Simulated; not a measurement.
# Mg/AlN/Mg, plane by plane

A film of AlN between Mg on both sides, with empty space beyond the electrodes. The atoms were relaxed with PBE.

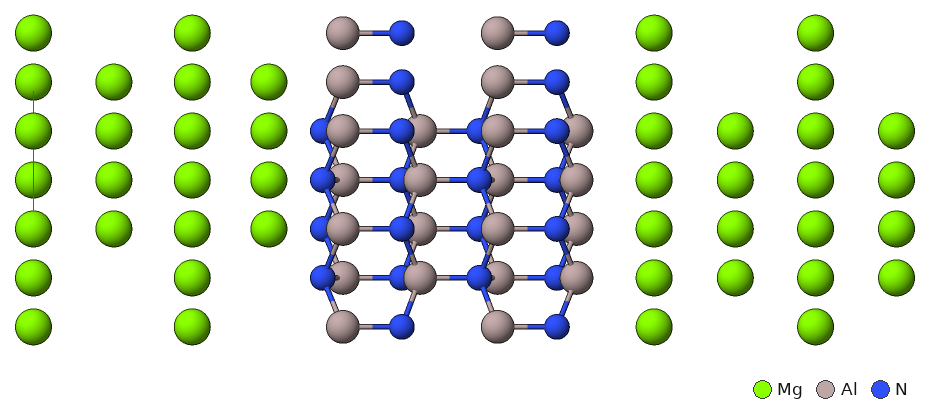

AlN has the wurtzite structure here. Left to right the picture shows four planes of Mg, eight planes that each hold Al or N, and four planes of Mg. From its first to its last plane the AlN film measures 8.19 Å. Next to it the electrodes' nearest planes stand 1.74 Å away on the left and 2.51 Å on the right. To share one net in the plane, the materials are stretched (+) or compressed (−) along the interface: Mg by −0.9 % and AlN by +1.0 %.

| plane | atoms | distance to the next (Å) |
| --- | --- | --- |
| 1 | 1 Mg | 2.60 |
| 2 | 1 Mg | 2.53 |
| 3 | 1 Mg | 2.47 |
| 4 | 1 Mg | 1.74 |
| 5 | 1 N | 0.65 |
| 6 | 1 Al | 1.90 |
| 7 | 1 N | 0.59 |
| 8 | 1 Al | 1.91 |
| 9 | 1 N | 0.59 |
| 10 | 1 Al | 1.91 |
| 11 | 1 N | 0.63 |
| 12 | 1 Al | 2.51 |
| 13 | 1 Mg | 2.62 |
| 14 | 1 Mg | 2.59 |
| 15 | 1 Mg | 2.61 |
| 16 | 1 Mg |  |

Run time: 21 s on 4 threads of Intel Xeon Platinum 8488C (Sapphire Rapids), shared host (relaxation of atoms, PBE, Mg2AlN, 16 atoms, k-mesh 8×8×1, cutoff 420 eV).
